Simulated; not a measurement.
# Li on the Mg(0001) surface

Li atoms on one face of a Mg(0001) slab of four planes, one for every four atoms of the outermost plane. The atoms were relaxed with PBE. Deeper planes are drawn paler.

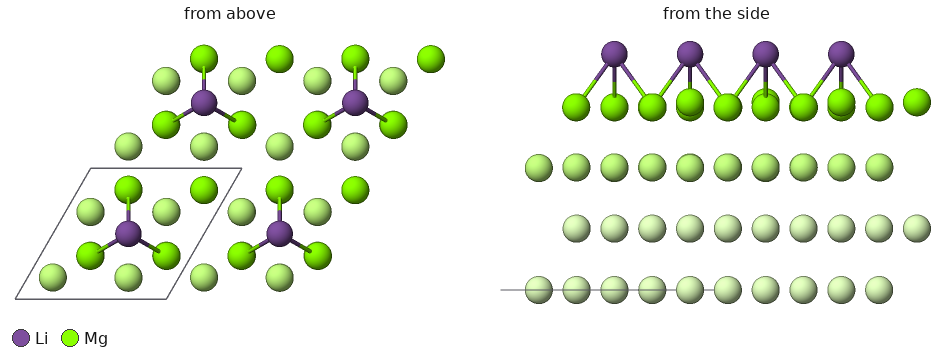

Each Li sits in a hollow between three atoms, 2.20 Å above the outermost plane of Mg, with Li–Mg distances of 2.93 Å. No atom of the second plane lies below it, which makes it the fcc hollow. Whether another site would be lower in energy isn't told by this run.

Run time: 56 s on 4 threads of Arm Neoverse V1, shared host (relaxation of atoms and DOS, PBE, LiMg16, 17 atoms, k-mesh 6×6×1, cutoff 420 eV).
